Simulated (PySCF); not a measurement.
# Run report: C2H3Br, geometry relaxation

System: C2H3Br (bromoethene), SMILES C=CBr.
Method: PBE0-D3(BJ)/def2-SVP geometry optimisation, gas phase (PySCF 2.14.0).

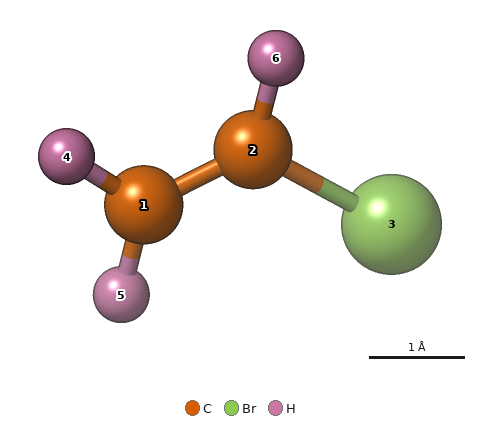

The input geometry (ball-and-stick view, seen at a tilt; atoms are numbered from 1 in the order of the input). Bond lengths as drawn: Br–C 1.89 Å, C–C 1.29 Å and C–H 1.08 to 1.09 Å.

**The input**
```
{"job": {"xc": "PBE0", "basis": "def2-SVP", "d3": "d3bj", "grid": 1, "maxiter": 30, "shake": 0.01, "kind": "geom"}, "charge": 0, "multiplicity": 1}
C     -0.725300     0.054920    -0.057220
C      0.550960     0.116720     0.124000
Br     1.695000    -1.285020    -0.409150
H     -1.336910     0.901460     0.249430
H     -1.237530    -0.764120    -0.538600
H      1.077940     0.946030     0.586870
```

The first line tells a small driver script what to run in PySCF; the rest is the geometry in Å.

Launch command:
```bash
OMP_NUM_THREADS=1 python <driver script> task.json out
```

**Output**
```
step   0  E = -2651.37849548  max force = 0.046418
step   1  E = -2651.38069854  max force = 0.006355
step   2  E = -2651.38072709  max force = 0.001682
step   3  E = -2651.38073070  max force = 0.001501
step   4  E = -2651.38073717  max force = 0.000277
optimisation converged
```

**Trajectory as extended XYZ (Å, eV, eV/Å), 5 frames, from step=0 to step=4**
```
6
Properties=species:S:1:pos:R:3:forces:R:3 step=0 energy=-72147.68373
C    -0.7253    0.0549   -0.0572   -2.3599   0.4969  -0.2196
C     0.5510    0.1167    0.1240    2.3869  -0.3828   0.1514
Br    1.6950   -1.2850   -0.4092    0.1528   0.0270   0.0322
H    -1.3369    0.9015    0.2494   -0.1610   0.1481   0.1139
H    -1.2375   -0.7641   -0.5386   -0.1175  -0.4445  -0.1684
H     1.0779    0.9460    0.5869    0.0988   0.1553   0.0904
6
Properties=species:S:1:pos:R:3:forces:R:3 step=1 energy=-72147.74367
C    -0.6838    0.0300   -0.1533    0.3268  -0.0415   0.0074
C     0.6349    0.0903    0.0274   -0.2714   0.0675  -0.0169
Br    1.8285   -1.2523   -0.5107    0.0238  -0.0428  -0.0131
H    -1.3025    0.8608    0.1878   -0.0759   0.0626   0.0280
H    -1.1701   -0.8199   -0.6348   -0.0241  -0.0279  -0.0102
H     1.1321    0.9391    0.5030    0.0207  -0.0180   0.0047
6
Properties=species:S:1:pos:R:3:forces:R:3 step=2 energy=-72147.74445
C    -0.6794    0.0331   -0.1535    0.0233   0.0117   0.0115
C     0.6356    0.0976    0.0278   -0.0865  -0.0027  -0.0039
Br    1.8154   -1.2591   -0.5139    0.0469  -0.0032   0.0010
H    -1.3121    0.8575    0.1869    0.0097   0.0048   0.0003
H    -1.1592   -0.8223   -0.6343   -0.0087   0.0026  -0.0017
H     1.1388    0.9411    0.5065    0.0153  -0.0133  -0.0072
6
Properties=species:S:1:pos:R:3:forces:R:3 step=3 energy=-72147.74455
C    -0.6811    0.0336   -0.1539   -0.0772  -0.0303  -0.0192
C     0.6329    0.0927    0.0249    0.0680   0.0326   0.0344
Br    1.8274   -1.2564   -0.5111   -0.0307   0.0091  -0.0021
H    -1.3093    0.8619    0.1890    0.0328  -0.0259  -0.0123
H    -1.1673   -0.8193   -0.6337   -0.0021   0.0138   0.0025
H     1.1366    0.9354    0.5041    0.0092   0.0008  -0.0032
6
Properties=species:S:1:pos:R:3:forces:R:3 step=4 energy=-72147.74472
C    -0.6813    0.0316   -0.1539   -0.0018   0.0143   0.0059
C     0.6331    0.0939    0.0273    0.0078  -0.0078  -0.0061
Br    1.8237   -1.2561   -0.5122    0.0031  -0.0033   0.0000
H    -1.3056    0.8615    0.1882   -0.0124  -0.0068  -0.0033
H    -1.1679   -0.8202   -0.6346    0.0036   0.0058   0.0029
H     1.1373    0.9373    0.5048   -0.0002  -0.0021   0.0005
```

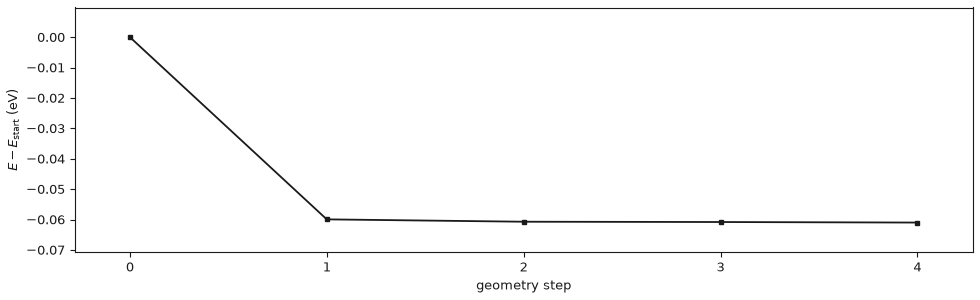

Progress of the relaxation, step by step (steps are counted from 0).

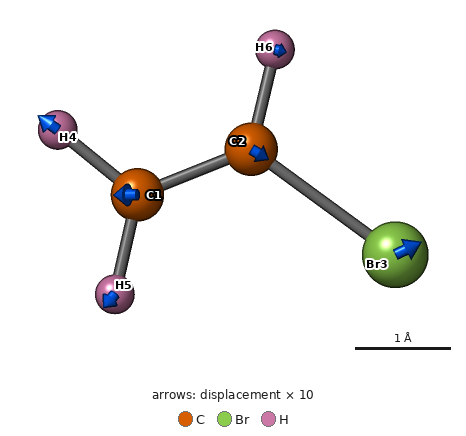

The starting structure with the displacements as blue arrows, magnified 10 times (ball-and-stick view, seen at a tilt). The two geometries are laid on each other by the best rigid fit. The atom that moves furthest after the best rigid fit is Br3 (0.031 Å). Largest moves by element: Br 0.031 Å, C 0.030 Å, H 0.027 Å. Among the contacts that change: C1–C2 1.291 → 1.328 Å, C1–H5 1.079 → 1.092 Å, C2–Br3 1.886 → 1.879 Å, C1–H4 1.088 → 1.093 Å. Among the angles that change: C2–C1–H5 124.6° → 122.5°, C1–C2–Br3 121.6° → 123.6°. After 4 geometry steps the energy has fallen by 0.061 eV. The largest force component goes from 2.4 to 0.014 eV/Å. (Atoms are counted from 1 in the order of the input.)

**Summary**

| quantity | value |
| --- | --- |
| outcome | converged |
| total energy | −2651.380737 hartree |
| dipole moment | 1.34 D |
| point group | Cs |
| hardware | 1 CPU thread, shared host |
| wall time | 7.5 s |
| peak memory | 0.32 GiB |

Hardware: one thread of Intel Xeon Platinum 8375C. The machine was shared with other jobs.
